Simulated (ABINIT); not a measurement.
# PtB: positron calculation (part 1 of 2)

- system: PtB (I4/mmm, 2 atoms in the cell)
- method: Kohn-Sham DFT of a periodic cell, PW91, JTH PAW PBE v2.0, no spin polarisation (ABINIT 10.8.3)

The structure was made by swapping elements on the sites of another compound; it need not be a known phase.

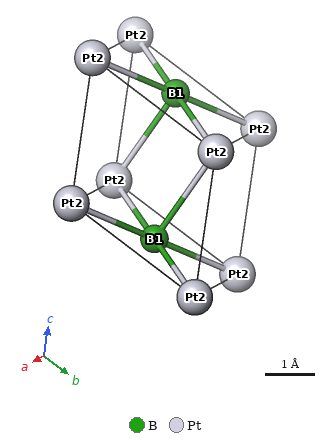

The input geometry (ball-and-stick view of the cell of the calculation, seen slightly off an axis; atoms are numbered from 1 in the order of the input). An atom can appear more than once, as a periodic image.

**Input file**
```
ndtset 2

pp_dirpath "./"
pseudos "B.GGA_PBE-JTH.xml, Pt.GGA_PBE-JTH.xml"

acell 3.2035173435 3.2035173435 3.2035173435 Angstrom
rprim
    -0.5029844940     0.5029844940     0.7028607242
     0.5029844940    -0.5029844940     0.7028607242
     0.5029844940     0.5029844940    -0.7028607242
ntypat 2
znucl 5 78
natom 2
typat 1 2
xred
            1/2            1/2            0.0
            0.0            0.0            0.0

ecut 16.0
pawecutdg 32.0

ixc -109134

nstep 80

iomode 3
prteig 0
prtebands 0
prtwf 0

kptopt1 1
ngkpt1 8 8 8
nshiftk1 1
shiftk1 0.0 0.0 0.0
nband1 11
occopt1 3
tsmear1 0.05 eV
tolvrs1 1.0e-10
prtden1 1

positron2 1
ixcpositron2 1
getden2 1
kptopt2 0
nkpt2 1
kpt2 0.0 0.0 0.0
nband2 1
occopt2 2
occ2 1.0
posocc2 1.0
toldfe2 1.0e-7
nline2 10
nnsclo2 2
optforces2 0
optstress2 0
prtden2 0
```

Launch command:
```bash
abinit run.abi > log 2>&1
```

**What the program printed**
```
.Version 10.8.3 of ABINIT
 DATASET    1 : space group I4/m m m (#139); Bravais tI (body-center tetrag.)
================================================================================
 Values of the parameters that define the memory need for DATASET  1.
     intxc =       0    ionmov =       0      iscf =      17    lmnmax =      18
     lnmax =       6     mgfft =      24  mpssoang =       3    mqgrid =    3001
     natom =       2  nloc_mem =       2    nspden =       1   nspinor =       1
    nsppol =       1      nsym =      16    n1xccc =       1    ntypat =       2
    occopt =       3   xclevel =       2
       mpw =         503          nfft =       13824          nkpt =          59
 PAW method is used; the additional fine FFT grid is defined by:
   mgfftf=        32    nfftf =     32768
================================================================================
================================================================================

 DATASET    2 : space group I4/m m m (#139); Bravais tI (body-center tetrag.)
================================================================================
 Values of the parameters that define the memory need for DATASET  2.
     intxc =       0    ionmov =       0      iscf =      17    lmnmax =      18
     lnmax =       6     mgfft =      24  mpssoang =       3    mqgrid =    3001
     natom =       2  nloc_mem =       2    nspden =       1   nspinor =       1
    nsppol =       1      nsym =      16    n1xccc =       1    ntypat =       2
    occopt =       2   xclevel =       2
       mpw =         258          nfft =       13824          nkpt =           1
 PAW method is used; the additional fine FFT grid is defined by:
   mgfftf=        32    nfftf =     32768
================================================================================
================================================================================

--------------------------------------------------------------------------------
------------- Echo of variables that govern the present computation ------------
--------------------------------------------------------------------------------
 -outvars: echo values of preprocessed input variables --------
            acell      6.0537704188E+00  6.0537704188E+00  6.0537704188E+00 Bohr
              amu      1.08110000E+01  1.95080000E+02
             ecut      1.60000000E+01 Hartree
           getden1          0
           getden2          1
                       outvar_i_n : Printing only first  50 k-points.
              ixc     -109134
           jdtset        1    2
                       outvar_i_n : Printing only first  50 k-points.
           kptopt1          1
           kptopt2          0
         kptrlatt        8    0    0      0    8    0      0    0    8
          kptrlen1     4.84301634E+01
          kptrlen2     3.00000000E+01
            natom           2
            nband1         11
            nband2          1
           ndtset           2
            ngfft          24      24      24
          ngfftdg          32      32      32
             nkpt1         59
             nkpt2          1
            nline1          4
            nline2         10
           nnsclo1          0
           nnsclo2          2
            nstep          80
             nsym          16
           ntypat           2
                       prtocc : prtvol=0, do not print more k-points.
           occopt1          3
           occopt2          2
        optforces1          2
        optforces2          0
        optstress1          1
        optstress2          0
        pawecutdg      3.20000000E+01 Hartree
         positron1          0
         positron2          1
           prtden1          1
           prtden2          0
        prtebands           0
           prteig           0
            prtwf           0
            rprim     -5.0298449400E-01  5.0298449400E-01  7.0286072420E-01
                       5.0298449400E-01 -5.0298449400E-01  7.0286072420E-01
                       5.0298449400E-01  5.0298449400E-01 -7.0286072420E-01
           shiftk1     0.00000000E+00  0.00000000E+00  0.00000000E+00
           shiftk2     5.00000000E-01  5.00000000E-01  5.00000000E-01
          spgroup         139
           toldfe1     0.00000000E+00 Hartree
           toldfe2     1.00000000E-07 Hartree
           tolvrs1     1.00000000E-10
           tolvrs2     0.00000000E+00
           tsmear1     1.83746611E-03 Hartree
           tsmear2     1.00000000E-02 Hartree
            typat      1  2
           useylm           1
                       outvars : Printing only first  50 k-points.
           xangst     -1.5423962821E-17  4.0685520032E-17  2.2516265200E+00
                       0.0000000000E+00  0.0000000000E+00  0.0000000000E+00
            xcart     -2.9147065508E-17  7.6884490151E-17  4.2549574607E+00
                       0.0000000000E+00  0.0000000000E+00  0.0000000000E+00
             xred      5.0000000000E-01  5.0000000000E-01  7.8387794682E-18
                       0.0000000000E+00  0.0000000000E+00  0.0000000000E+00
            znucl        5.00000   78.00000

================================================================================

 chkinp: Checking input parameters for consistency, jdtset=   1.

 chkinp: Checking input parameters for consistency, jdtset=   2.

================================================================================
== DATASET  1 ==================================================================

--- !DatasetInfo
iteration_state: {dtset: 1, }
dimensions: {natom: 2, nkpt: 59, mband: 11, nsppol: 1, nspinor: 1, nspden: 1, mpw: 503, }
cutoff_energies: {ecut:  16.0, pawecutdg:  32.0, }
electrons: {nelect:   1.30000000E+01, charge:   0.00000000E+00, occopt:   3.00000000E+00, tsmear:   1.83746611E-03, }
meta: {optdriver: 0, ionmov: 0, optcell: 0, iscf: 17, paral_kgb: 0, }
...

 Real(R)+Recip(G) space primitive vectors, cartesian coordinates (Bohr,Bohr^-1):
 R(1)= -3.0449527  3.0449527  4.2549575  G(1)=  0.0000000  0.1642062  0.1175100
 R(2)=  3.0449527 -3.0449527  4.2549575  G(2)=  0.1642062  0.0000000  0.1175100
 R(3)=  3.0449527  3.0449527 -4.2549575  G(3)=  0.1642062  0.1642062  0.0000000
 Unit cell volume ucvol=  1.5780338E+02 bohr^3
 Angles (23,13,12)=  1.19604701E+02  1.19604701E+02  9.06860534E+01 degrees

 Coarse grid specifications (used for wave-functions):

 getcut: wavevector=  0.0000  0.0000  0.0000  ngfft=  24  24  24
         ecut(hartree)=     16.000   => boxcut(ratio)=   2.20187

 getcut : COMMENT -
  Note that boxcut > 2.2 ; recall that boxcut=Gcut(box)/Gcut(sphere) = 2
  is sufficient for exact treatment of convolution.
  Such a large boxcut is a waste : you could raise ecut
  e.g. ecut=   19.392894 Hartrees makes boxcut=2

 Fine grid specifications (used for densities):

 getcut: wavevector=  0.0000  0.0000  0.0000  ngfft=  32  32  32
         ecut(hartree)=     32.000   => boxcut(ratio)=   2.07594

--- Pseudopotential description ------------------------------------------------
- pspini: atom type   1  psp file is ./B.GGA_PBE-JTH.xml
 Pseudopotential format is: paw10
 basis_size (lnmax)=  4 (lmn_size=  8), orbitals=   0   0   1   1
 Spheres core radius: rc_sph= 1.70616958
 Shapefunction is SIN type: shapef(r)=[sin(pi*r/rshp)/(pi*r/rshp)]**2
 Radius for shape functions =  1.40269776
 Compensation charge density is not taken into account in XC energy/potential

- pspini: atom type   2  psp file is ./Pt.GGA_PBE-JTH.xml
 Pseudopotential format is: paw10
 basis_size (lnmax)=  6 (lmn_size= 18), orbitals=   0   0   1   1   2   2
 Spheres core radius: rc_sph= 2.51621648
 Shapefunction is SIN type: shapef(r)=[sin(pi*r/rshp)/(pi*r/rshp)]**2
 Radius for shape functions =  2.25451594
 Compensation charge density is not taken into account in XC energy/potential

   4.69142004E+02                                ecore*ucvol(ha*bohr**3)
--------------------------------------------------------------------------------

================================================================================

--- !BeginCycle
iteration_state: {dtset: 1, }
solver: {iscf: 17, nstep: 80, nline: 4, wfoptalg: 10, }
tolerances: {tolvrs: 1.00E-10, }
...

     iter   Etot(hartree)      deltaE(h)  residm     nres2
 ETOT  1  -29.848433759748    -2.985E+01 2.169E-01 1.435E+01
 ETOT  2  -29.997817302146    -1.494E-01 3.335E-02 1.526E+01
 ETOT  3  -29.901010017164     9.681E-02 8.278E-03 7.972E-01
 ETOT  4  -29.905418349844    -4.408E-03 5.911E-03 1.025E-01
 ETOT  5  -29.906660935386    -1.243E-03 4.030E-03 1.239E-01
 ETOT  6  -29.906709374294    -4.844E-05 3.381E-03 6.593E-02
 ETOT  7  -29.906372885043     3.365E-04 2.592E-03 1.920E-03
 ETOT  8  -29.906439639679    -6.675E-05 7.372E-04 7.101E-03
 ETOT  9  -29.906421453510     1.819E-05 8.879E-04 2.888E-05
 ETOT 10  -29.906422231039    -7.775E-07 2.768E-04 2.846E-05
 ETOT 11  -29.906422475847    -2.448E-07 2.259E-04 1.781E-04
 ETOT 12  -29.906422465249     1.060E-08 1.251E-04 8.300E-05
 ETOT 13  -29.906422360351     1.049E-07 7.856E-05 2.094E-05
 ETOT 14  -29.906422359389     9.624E-10 9.868E-05 1.398E-07
 ETOT 15  -29.906422372885    -1.350E-08 8.705E-05 5.421E-08
 ETOT 16  -29.906422369876     3.010E-09 1.207E-04 4.154E-09
 ETOT 17  -29.906422368808     1.067E-09 1.069E-04 1.767E-09
 ETOT 18  -29.906422369633    -8.242E-10 1.377E-04 2.031E-11

 At SCF step   18       nres2   =  2.03E-11 < tolvrs=  1.00E-10 =>converged.

 Cartesian components of stress tensor (hartree/bohr^3)
  sigma(1 1)=  4.48997129E-05  sigma(3 2)=  0.00000000E+00
  sigma(2 2)=  4.48997129E-05  sigma(3 1)=  0.00000000E+00
  sigma(3 3)= -3.63118303E-05  sigma(2 1)=  0.00000000E+00

--- !ResultsGS
iteration_state: {dtset: 1, }
comment   : Summary of ground state results
lattice_vectors:
- [ -3.0449527,   3.0449527,   4.2549575, ]
- [  3.0449527,  -3.0449527,   4.2549575, ]
- [  3.0449527,   3.0449527,  -4.2549575, ]
lattice_lengths: [   6.05377,    6.05377,    6.05377, ]
lattice_angles: [119.605, 119.605,  90.686, ] # degrees, (23, 13, 12)
lattice_volume:   1.5780338E+02
convergence: {deltae: -8.242E-10, res2:  2.031E-11, residm:  1.377E-04, diffor: null, }
etotal    :  -2.99064224E+01
entropy   :   0.00000000E+00
fermie    :   3.18730013E-01
cartesian_stress_tensor: # hartree/bohr^3
- [  4.48997129E-05,   0.00000000E+00,   0.00000000E+00, ]
- [  0.00000000E+00,   4.48997129E-05,   0.00000000E+00, ]
- [  0.00000000E+00,   0.00000000E+00,  -3.63118303E-05, ]
pressure_GPa:  -5.2455E-01
xred      :
- [  5.0000E-01,   5.0000E-01,   7.8388E-18,  B]
- [  0.0000E+00,   0.0000E+00,   0.0000E+00, Pt]
cartesian_forces: # hartree/bohr
- [ -0.00000000E+00,  -0.00000000E+00,  -0.00000000E+00, ]
- [ -0.00000000E+00,  -0.00000000E+00,  -0.00000000E+00, ]
force_length_stats: {min:   0.00000000E+00, max:   0.00000000E+00, mean:   0.00000000E+00, }
...

 Integrated electronic density in atomic spheres:
 ------------------------------------------------
 Atom  Sphere_radius  Integrated_density
    1        1.70617          1.60470963
    2        2.51622          8.73997436

================================================================================

 ----iterations are completed or convergence reached----

 Mean square residual over all n,k,spin=   28.228E-08; max=  13.770E-05
 reduced coordinates (array xred) for    2 atoms
       0.500000000000      0.500000000000      0.000000000000
       0.000000000000      0.000000000000      0.000000000000
 rms dE/dt=  0.0000E+00; max dE/dt=  0.0000E+00; dE/dt below (all hartree)
    1       0.000000000000      0.000000000000      0.000000000000
    2       0.000000000000      0.000000000000      0.000000000000

 cartesian coordinates (angstrom) at end:
    1     -0.00000000000000     0.00000000000000     2.25162652003967
    2      0.00000000000000     0.00000000000000     0.00000000000000

 cartesian forces (hartree/bohr) at end:
    1     -0.00000000000000    -0.00000000000000    -0.00000000000000
    2     -0.00000000000000    -0.00000000000000    -0.00000000000000
 frms,max,avg= 0.0000000E+00 0.0000000E+00   0.000E+00  0.000E+00  0.000E+00 h/b
```

Time and hardware: the ABINIT run behind this (2 atoms in its input) took 16 s on one thread of Arm Neoverse V2. The host was shared with other jobs, which can slow a run.
